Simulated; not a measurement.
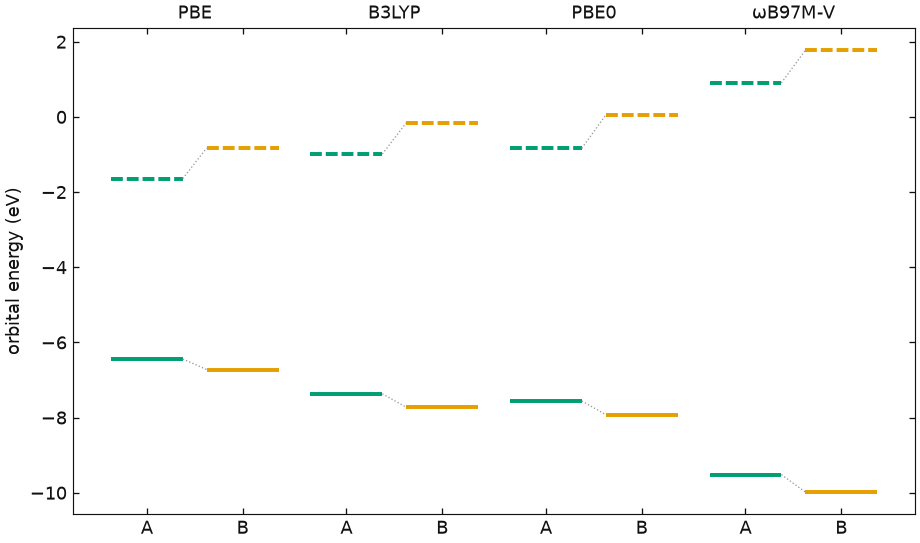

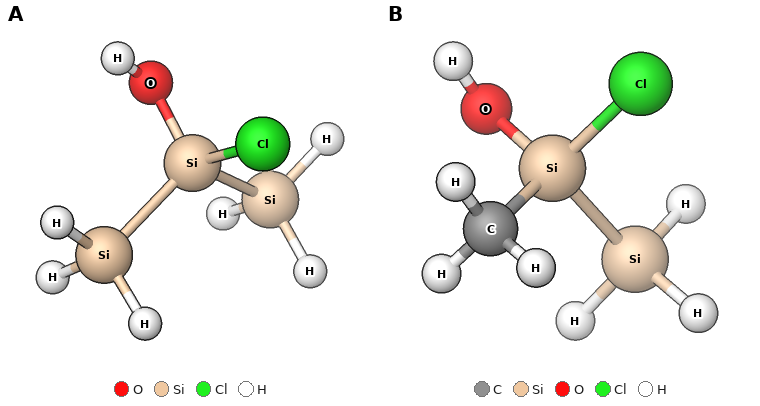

One change: A, Si₃H₇OCl (SMILES O[Si]([SiH3])([SiH3])Cl), becomes B, CH₇ClOSi₂ (SMILES C[Si@](O)([SiH3])Cl). SiH₃ on Si is replaced by CH₃. HOMO (solid) and LUMO (dashed) computed in def2-TZVPP at PBE0-D4/def2-TZVP geometries, both minima by their frequencies, gas phase. Empty levels above zero depend strongly on the basis.

> What does the change do to HOMO and LUMO?

PBE: the HOMO falls by 0.28 eV, the LUMO rises by 0.82 eV, and the separation goes from 4.80 to 5.90 eV. B3LYP: the HOMO falls by 0.36 eV, the LUMO rises by 0.83 eV, and the separation goes from 6.38 to 7.57 eV. PBE0: the HOMO falls by 0.36 eV, the LUMO rises by 0.88 eV, and the separation goes from 6.73 to 7.97 eV. ωB97M-V: the HOMO falls by 0.47 eV, the LUMO rises by 0.87 eV, and the separation goes from 10.42 to 11.76 eV.

> Do the functionals agree on the effect?

They agree on the direction for both levels; the HOMO shift lies between −0.47 and −0.28 eV and the LUMO shift between 0.82 and 0.88 eV, while the separations themselves differ by up to 5.9 eV between functionals.
